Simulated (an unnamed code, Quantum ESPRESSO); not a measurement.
# Mode couplings of Ir (Fm-3m) in a second program, part 2 of 4

Each step names its level of theory.

So far. Step 2 (Relaxation): The largest force is now zero by symmetry and the largest stress component 0.016 GPa. Step 3 (Second program, ground state): With these potentials, mesh and smearing the cell is at -0.34 GPa. The relaxed cell has a = 3.871 Å (conventional setting).

**4. Second program, linear response: Fermi–Dirac smearing of 0.1 eV**

Level of this step: DFT PBE, scalar-relativistic, plane waves, GBRV ultrasoft pseudopotentials (Quantum ESPRESSO).

ph.x gives each mode's frequency and linewidth; λ of a mode follows from Gaussian double-delta sums over the k mesh, here at four widths.

ph.in

```
phonons and couplings
&inputph
   prefix = 'x'
   outdir = './tmp'
   tr2_ph = 1.0d-15
   fildyn = 'x.dyn'
   fildvscf = 'dvscf'
   ldisp = .true.
   nq1 = 3
   nq2 = 3
   nq3 = 3
   electron_phonon = 'simple'
   el_ph_ngauss = 0
   el_ph_sigma = 0.00734986
   el_ph_nsigma = 4
   alpha_mix(1) = 0.5
   amass(1) = 192.217
/
```

Run with:

```console
OMP_NUM_THREADS=1 mpirun -n 4 ph.x -nk 4 -in ph.in > ph.x.log
```

The program printed:

```text
[banner, memory and clock lines left out]
Program PHONON v.7.5

     ./tmp/x.save/

     IMPORTANT: XC functional enforced from input :
     Exchange-correlation= PBE
                           (   1   4   3   4   0   0   0)
     Any further DFT definition will be discarded
     Please, verify this is what you really want

     G-vector sticks info

     negative rho (up, down):  3.197E-01 0.000E+00
     Reading collected, re-writing distributed wavefunctions in ./tmp/

     Dynamical matrices for ( 3, 3, 3)  uniform grid of q-points
     (   4 q-points):
       N         xq(1)         xq(2)         xq(3)
       1   0.000000000   0.000000000   0.000000000
       2   0.235702260   0.235702260  -0.235702260
       3   0.471404521   0.000000000  -0.000000000
       4  -0.000000000  -0.471404521   0.471404521

     Number and degeneracy of irreps per q-point
       N         xq(1)         xq(2)         xq(3)   N irreps
       1   0.000000000   0.000000000   0.000000000       1
        3
       2   0.235702260   0.235702260  -0.235702260       2
        1   2
       3   0.471404521   0.000000000  -0.000000000       2
        1   2
       4  -0.000000000  -0.471404521   0.471404521       3
     No degeneracy

     Saving dvscf to file. Distribute only q points, not irreducible representations.

     Calculation of q =    0.0000000   0.0000000   0.0000000

     phonons and couplings

     bravais-lattice index     =            0
     lattice parameter (alat)  =       5.1728  a.u.
     unit-cell volume          =      97.8704 (a.u.)^3
     number of atoms/cell      =            1
     number of atomic types    =            1
     kinetic-energy cut-off    =      45.0000  Ry
     charge density cut-off    =     360.0000  Ry
     convergence threshold     =      1.0E-15
     beta                      =       0.5000
     number of iterations used =            4
     Exchange-correlation= PBE
                           (   1   4   3   4   0   0   0)

     celldm(1)=    5.17276  celldm(2)=    0.00000  celldm(3)=    0.00000
     celldm(4)=    0.00000  celldm(5)=    0.00000  celldm(6)=    0.00000

     crystal axes: (cart. coord. in units of alat)
               a(1) = (  0.0000  0.7071  0.7071 )
               a(2) = (  0.7071  0.0000  0.7071 )
               a(3) = (  0.7071  0.7071  0.0000 )

     reciprocal axes: (cart. coord. in units 2 pi/alat)
               b(1) = ( -0.7071  0.7071  0.7071 )
               b(2) = (  0.7071 -0.7071  0.7071 )
               b(3) = (  0.7071  0.7071 -0.7071 )

     Atoms inside the unit cell:

     Cartesian axes

     site n.  atom      mass           positions (alat units)
        1  Ir    192.2170   tau(    1) = (    0.00000    0.00000    0.00000  )

     Computing dynamical matrix for
                    q = (   0.0000000   0.0000000   0.0000000 )

     49 Sym.Ops. (with q -> -q+G )

     G cutoff =  243.9984  (  11191 G-vectors)     FFT grid: ( 32, 32, 32)
     G cutoff =  121.9992  (   3943 G-vectors)  smooth grid: ( 24, 24, 24)

     number of k points=    72  Fermi-Dirac smearing, width (Ry)=  0.0073

     PseudoPot. # 1 for Ir read from file:
     ./pseudo/Ir.upf
     Pseudo is Ultrasoft + core correction, Zval = 15.0
     Using radial grid of  983 points,  7 beta functions with:
                l(1) =   0
                l(2) =   0
                l(3) =   1
                l(4) =   1
                l(5) =   1
                l(6) =   2
                l(7) =   2
     Q(r) pseudized with  8 coefficients,  rinner =    1.400   1.400   1.400
                                                       1.400   1.400

     Mode symmetry, O_h (m-3m)  point group:

     Atomic displacements:
     There are    1 irreducible representations

     Representation     1      3 modes -  To be done

     Alpha used in Ewald sum =   2.8000

     negative rho (up, down):  3.197E-01 0.000E+00

     Representation #   1 modes #   1   2   3

     Self-consistent Calculation

     Pert. #  1: Fermi energy shift (Ry) =    -5.1699E-26    -3.6440E-37
     Pert. #  2: Fermi energy shift (Ry) =     3.8774E-26    -3.1347E-38
     Pert. #  3: Fermi energy shift (Ry) =    -3.6620E-26    -4.7020E-38

      thresh= 1.000E-02 alpha_mix =  0.500 |ddv_scf|^2 =  3.508E-06

     Pert. #  1: Fermi energy shift (Ry) =     2.5849E-26    -4.6530E-39
     Pert. #  2: Fermi energy shift (Ry) =     1.5402E-25    -3.0612E-40
     Pert. #  3: Fermi energy shift (Ry) =     9.0473E-26     2.5714E-39

      thresh= 1.873E-04 alpha_mix =  0.500 |ddv_scf|^2 =  2.023E-07

     Pert. #  1: Fermi energy shift (Ry) =     3.4466E-26     0.0000E+00
     Pert. #  2: Fermi energy shift (Ry) =    -8.9396E-26     2.1428E-40
     Pert. #  3: Fermi energy shift (Ry) =    -2.3695E-26    -4.8979E-40

      thresh= 4.498E-05 alpha_mix =  0.500 |ddv_scf|^2 =  7.560E-09

     Pert. #  1: Fermi energy shift (Ry) =     1.7233E-26    -2.1428E-40
     Pert. #  2: Fermi energy shift (Ry) =     3.0158E-26    -2.2959E-41
     Pert. #  3: Fermi energy shift (Ry) =     3.4466E-26    -2.2959E-40

      thresh= 8.695E-06 alpha_mix =  0.500 |ddv_scf|^2 =  3.648E-11

     Pert. #  1: Fermi energy shift (Ry) =     2.1541E-26     4.2091E-41
     Pert. #  2: Fermi energy shift (Ry) =     2.2618E-26     5.4527E-41
     Pert. #  3: Fermi energy shift (Ry) =    -4.3082E-26    -9.5662E-42

      thresh= 6.040E-07 alpha_mix =  0.500 |ddv_scf|^2 =  6.528E-13

     Pert. #  1: Fermi energy shift (Ry) =     4.3082E-27     4.2091E-41
     Pert. #  2: Fermi energy shift (Ry) =    -9.6935E-27     5.4527E-41
     Pert. #  3: Fermi energy shift (Ry) =     7.7548E-26    -9.5662E-42

      thresh= 8.079E-08 alpha_mix =  0.500 |ddv_scf|^2 =  4.544E-14

     Pert. #  1: Fermi energy shift (Ry) =     8.6165E-27     7.2703E-41
     Pert. #  2: Fermi energy shift (Ry) =     1.0771E-26     1.0618E-40
     Pert. #  3: Fermi energy shift (Ry) =    -6.0315E-26    -3.2525E-41

      thresh= 2.132E-08 alpha_mix =  0.500 |ddv_scf|^2 =  2.654E-16

     End of self-consistent calculation

     Convergence has been achieved

     Number of q in the star =    1
     List of q in the star:
          1   0.000000000   0.000000000   0.000000000

     Diagonalizing the dynamical matrix

     q = (    0.000000000   0.000000000   0.000000000 )

 **************************************************************************
     freq (    1) =       0.087361 [THz] =       2.914056 [cm-1]
     freq (    2) =       0.087361 [THz] =       2.914056 [cm-1]
     freq (    3) =       0.087361 [THz] =       2.914056 [cm-1]
 **************************************************************************

     Mode symmetry, O_h (m-3m)  point group:

[...]
(   1   4   3   4   0   0   0)

     celldm(1)=   5.172758  celldm(2)=   0.000000  celldm(3)=   0.000000
     celldm(4)=   0.000000  celldm(5)=   0.000000  celldm(6)=   0.000000

     crystal axes: (cart. coord. in units of alat)
               a(1) = (   0.000000   0.707107   0.707107 )
               a(2) = (   0.707107   0.000000   0.707107 )
               a(3) = (   0.707107   0.707107   0.000000 )

     reciprocal axes: (cart. coord. in units 2 pi/alat)
               b(1) = ( -0.707107  0.707107  0.707107 )
               b(2) = (  0.707107 -0.707107  0.707107 )
               b(3) = (  0.707107  0.707107 -0.707107 )

     PseudoPot. # 1 for Ir read from file:
     ./pseudo/Ir.upf
     Pseudo is Ultrasoft + core correction, Zval = 15.0
     Using radial grid of  983 points,  7 beta functions with:
[...]
l(7) =   2
     Q(r) pseudized with  8 coefficients,  rinner =    1.400   1.400   1.400
                                                       1.400   1.400

     atomic species   valence    mass     pseudopotential
     Ir               15.00   192.21700     Ir( 1.00)

     48 Sym. Ops., with inversion, found

   Cartesian axes

     site n.     atom                  positions (alat units)
         1        Ir     tau(   1) = (   0.0000000   0.0000000   0.0000000  )

     number of k points=  1020  Fermi-Dirac smearing, width (Ry)=  0.0073

     Number of k-points >= 100: set verbosity='high' to print them.

     Dense  grid:    11191 G-vectors     FFT dimensions: (  32,  32,  32)

     Smooth grid:     3943 G-vectors     FFT dimensions: (  24,  24,  24)

     The potential is recalculated from file :
     ./tmp/_ph0/x.q_4/x.save/charge-density

     negative rho (up, down):  3.197E-01 0.000E+00
     Starting wfcs are   12 atomic +    3 random wfcs

     Band Structure Calculation
     Davidson diagonalization with overlap

     ethr =  6.67E-11,  avg # of iterations = 15.0

     End of band structure calculation

     Number of k-points >= 100: set verbosity='high' to print the bands.

     the Fermi energy is    24.1246 ev

     Writing config to output data dir ./tmp/_ph0/x.q_4/x.save/ :
     XML data file

     phonons and couplings

     bravais-lattice index     =            0
     lattice parameter (alat)  =       5.1728  a.u.
     unit-cell volume          =      97.8704 (a.u.)^3
     number of atoms/cell      =            1
     number of atomic types    =            1
     kinetic-energy cut-off    =      45.0000  Ry
     charge density cut-off    =     360.0000  Ry
     convergence threshold     =      1.0E-15
     beta                      =       0.5000
     number of iterations used =            4
     Exchange-correlation= PBE
                           (   1   4   3   4   0   0   0)

     celldm(1)=    5.17276  celldm(2)=    0.00000  celldm(3)=    0.00000
     celldm(4)=    0.00000  celldm(5)=    0.00000  celldm(6)=    0.00000

     crystal axes: (cart. coord. in units of alat)
               a(1) = (  0.0000  0.7071  0.7071 )
               a(2) = (  0.7071  0.0000  0.7071 )
               a(3) = (  0.7071  0.7071  0.0000 )

     reciprocal axes: (cart. coord. in units 2 pi/alat)
               b(1) = ( -0.7071  0.7071  0.7071 )
               b(2) = (  0.7071 -0.7071  0.7071 )
               b(3) = (  0.7071  0.7071 -0.7071 )

     Atoms inside the unit cell:

     Cartesian axes

     site n.  atom      mass           positions (alat units)
        1  Ir    192.2170   tau(    1) = (    0.00000    0.00000    0.00000  )

     Computing dynamical matrix for
                    q = (  -0.0000000  -0.4714045   0.4714045 )

      4 Sym.Ops. (no q -> -q+G )

     G cutoff =  243.9984  (  11191 G-vectors)     FFT grid: ( 32, 32, 32)
     G cutoff =  121.9992  (   3943 G-vectors)  smooth grid: ( 24, 24, 24)

     number of k points=  1020  Fermi-Dirac smearing, width (Ry)=  0.0073

     PseudoPot. # 1 for Ir read from file:
     ./pseudo/Ir.upf
     Pseudo is Ultrasoft + core correction, Zval = 15.0
     Using radial grid of  983 points,  7 beta functions with:
                l(1) =   0
                l(2) =   0
                l(3) =   1
                l(4) =   1
                l(5) =   1
                l(6) =   2
                l(7) =   2
     Q(r) pseudized with  8 coefficients,  rinner =    1.400   1.400   1.400
                                                       1.400   1.400

     Mode symmetry, C_2v (mm2)  point group:

     Atomic displacements:
     There are    3 irreducible representations

     Representation     1      1 modes -  To be done

     Representation     2      1 modes -  To be done

     Representation     3      1 modes -  To be done

     Alpha used in Ewald sum =   2.8000

     negative rho (up, down):  3.197E-01 0.000E+00

     Representation #   1 mode #   1

     Self-consistent Calculation

[...]
End of self-consistent calculation

     Convergence has been achieved

     Representation #   2 mode #   2

     Self-consistent Calculation

[...]
End of self-consistent calculation

     Convergence has been achieved

     Representation #   3 mode #   3

     Self-consistent Calculation

[...]
thresh= 2.072E-03 alpha_mix =  0.500 |ddv_scf|^2 =  2.662E-05

      thresh= 5.160E-04 alpha_mix =  0.500 |ddv_scf|^2 =  2.155E-07

      thresh= 4.642E-05 alpha_mix =  0.500 |ddv_scf|^2 =  3.251E-09

      thresh= 5.701E-06 alpha_mix =  0.500 |ddv_scf|^2 =  8.520E-11

      thresh= 9.230E-07 alpha_mix =  0.500 |ddv_scf|^2 =  3.869E-12

      thresh= 1.967E-07 alpha_mix =  0.500 |ddv_scf|^2 =  1.620E-13

      thresh= 4.025E-08 alpha_mix =  0.500 |ddv_scf|^2 =  3.382E-15

      thresh= 5.816E-09 alpha_mix =  0.500 |ddv_scf|^2 =  4.313E-16

     End of self-consistent calculation

     Convergence has been achieved

     Number of q in the star =   12
     List of q in the star:
[...]
5  -0.471404521   0.471404521   0.000000000
          6   0.471404521  -0.471404521   0.000000000
          7  -0.471404521  -0.471404521  -0.000000000
          8   0.000000000   0.471404521  -0.471404521
          9   0.471404521  -0.000000000  -0.471404521
         10   0.471404521   0.000000000   0.471404521
         11  -0.471404521   0.000000000  -0.471404521
         12  -0.471404521  -0.000000000   0.471404521

     Diagonalizing the dynamical matrix

     q = (   -0.000000000  -0.471404521   0.471404521 )

 **************************************************************************
     freq (    1) =       3.671133 [THz] =     122.455807 [cm-1]
     freq (    2) =       4.577849 [THz] =     152.700602 [cm-1]
     freq (    3) =       4.824666 [THz] =     160.933546 [cm-1]
 **************************************************************************

     Mode symmetry, C_2v (mm2)  point group:

     freq (   1-   1) =        122.5  [cm-1]   --> B_1  D_3  S_3
     freq (   2-   2) =        152.7  [cm-1]   --> B_2  D_4  S_4
     freq (   3-   3) =        160.9  [cm-1]   --> A_1  D_1  S_1

     Gaussian Broadening:   0.007 Ry, ngauss=   0
     DOS =  3.794697 states/spin/Ry/Unit Cell at Ef= 24.182356 eV
     double delta at Ef = 68.450856
[...]
Gaussian Broadening:   0.015 Ry, ngauss=   0
     DOS =  3.949193 states/spin/Ry/Unit Cell at Ef= 24.140028 eV
     double delta at Ef = 48.774804
[...]
lambda(    2)=  0.1776   gamma=   14.03 GHz
     lambda(    3)=  0.4976   gamma=   43.68 GHz

     Gaussian Broadening:   0.022 Ry, ngauss=   0
     DOS =  4.764055 states/spin/Ry/Unit Cell at Ef= 24.107702 eV
     double delta at Ef = 60.230406
     lambda(    1)=  0.1965   gamma=   12.05 GHz
     lambda(    2)=  0.2449   gamma=   23.35 GHz
     lambda(    3)=  0.3331   gamma=   35.27 GHz

     Gaussian Broadening:   0.029 Ry, ngauss=   0
     DOS =  5.722294 states/spin/Ry/Unit Cell at Ef= 24.095202 eV
     double delta at Ef = 78.260566
     lambda(    1)=  0.2453   gamma=   18.06 GHz
     lambda(    2)=  0.2586   gamma=   29.62 GHz
     lambda(    3)=  0.2914   gamma=   37.07 GHz
```

Hardware: 4 MPI ranks of Arm Neoverse V1, shared host.

This step gave:

```yaml
highest_frequency_solved_or_plainly_interpolated: 185.9 cm⁻¹
omega_log_against_width: 18.92, 17.57, 17.04, 16.85 meV, at widths 0.1 to 0.4 eV
```

As ph.x prints them, no sum rule imposed; at the zone centre the sum is no linewidth. Double-delta sums:

| q1 | q2 | q3 | star | mode | omega (meV) | lambda_q, sigma 0.1 eV | lambda_q, sigma 0.2 eV | lambda_q, sigma 0.3 eV | lambda_q, sigma 0.4 eV | half width at sigma 0.2 (meV) |
| --- | --- | --- | --- | --- | --- | --- | --- | --- | --- | --- |
| 0 | 0 | 0 | 1 | 1 | 0.3613 | 0 | 0 | 0 | 0 | 0 |
| 0 | 0 | 0 | 1 | 2 | 0.3613 | 0 | 0 | 0 | 0 | 0 |
| 0 | 0 | 0 | 1 | 3 | 0.3613 | 0 | 0 | 0 | 0 | 0 |
| 0 | 0 | 0.3333 | 8 | 1 | 12.12 | 0.171 | 0.1723 | 0.1745 | 0.1801 | 0.02308 |
| 0 | 0 | 0.3333 | 8 | 2 | 12.12 | 0.171 | 0.1723 | 0.1745 | 0.1801 | 0.02308 |
| 0 | 0 | 0.3333 | 8 | 3 | 22.75 | 0.0789 | 0.0906 | 0.0937 | 0.0939 | 0.0428 |
| 0 | 0.3333 | 0.3333 | 6 | 1 | 15.85 | 0.0103 | 0.1035 | 0.1264 | 0.1355 | 0.0237 |
| 0 | 0.3333 | 0.3333 | 6 | 2 | 15.85 | 0.0103 | 0.1035 | 0.1264 | 0.1355 | 0.0237 |
| 0 | 0.3333 | 0.3333 | 6 | 3 | 23.05 | 0.3307 | 0.1419 | 0.0997 | 0.0933 | 0.06878 |
| 0 | 0.3333 | -0.3333 | 12 | 1 | 15.18 | 0.011 | 0.1041 | 0.1965 | 0.2453 | 0.02188 |
| 0 | 0.3333 | -0.3333 | 12 | 2 | 18.93 | 0.0319 | 0.1776 | 0.2449 | 0.2586 | 0.05802 |
| 0 | 0.3333 | -0.3333 | 12 | 3 | 19.95 | 1.19 | 0.4976 | 0.3331 | 0.2914 | 0.1806 |

Mean over the q mesh without its centre; few wavevectors enter, so none of the widths can be taken as converged. The coupling constant λ, lambda by Gaussian width:

| Gaussian width (eV) | coupling constant λ, lambda |
| --- | --- |
| 0.100 | 0.780 |
| 0.200 | 0.574 |
| 0.300 | 0.575 |
| 0.400 | 0.591 |

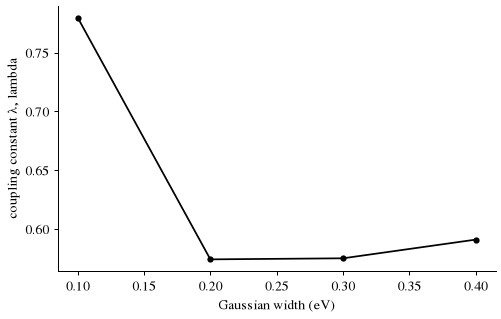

Coupling constant λ, lambda against Gaussian width.

λ runs from 0.780 at 0.1 eV to 0.591 at 0.4 eV.

(Part 2 of 4 ends here.)

[Logs are printed without paths, hosts, clocks, repeated set-up lines and the standing remarks that a program may print on its own settings, such as how far it seeks lower states.]

[Hosts, paths, dates, database ids (printed as entryN), source tags and the programs' standing remarks are cut or masked in the printed files.]
